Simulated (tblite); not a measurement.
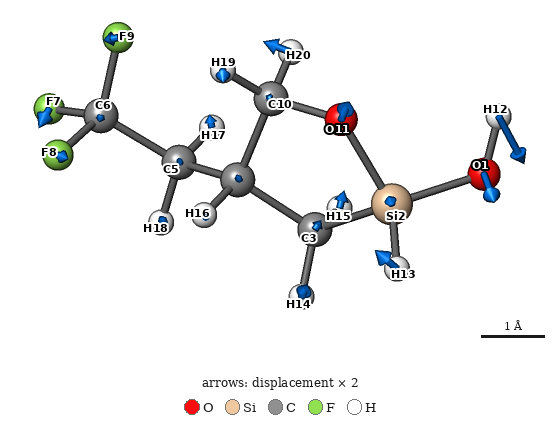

This is a relaxation of C₅H₉F₃O₂Si. The starting structure is drawn; blue arrows show the displacements, magnified 2 times. The two geometries are superimposed by the best rigid fit.

Style: ball-and-stick. Shown at a tilt.

Computed with GFN2-xTB geometry optimisation, gas phase in tblite. 

What happened in the run?

Answer. After 81 geometry steps the energy has fallen by 0.194 eV. An H atom moves most after the best rigid fit: 0.51 Å. By element the largest moves are H 0.51 Å, O 0.44 Å, F 0.20 Å, Si 0.10 Å, C 0.10 Å. Some distances before and after: O–Si 1.686 → 1.636 Å, C–O 1.440 → 1.403 Å, O–Si 1.645 → 1.616 Å, C–C 1.564 → 1.541 Å. Bond angles that change, for instance: O–Si–H 112.8° → 103.6°, Si–O–H 115.5° → 121.7°, O–Si–C 114.3° → 120.4°. Among other motions, torsion angles change about O–Si by about 40°, O–Si by about 20°. Cost: 0.76 s on 1 thread of Arm Neoverse V1, with other jobs on the host.
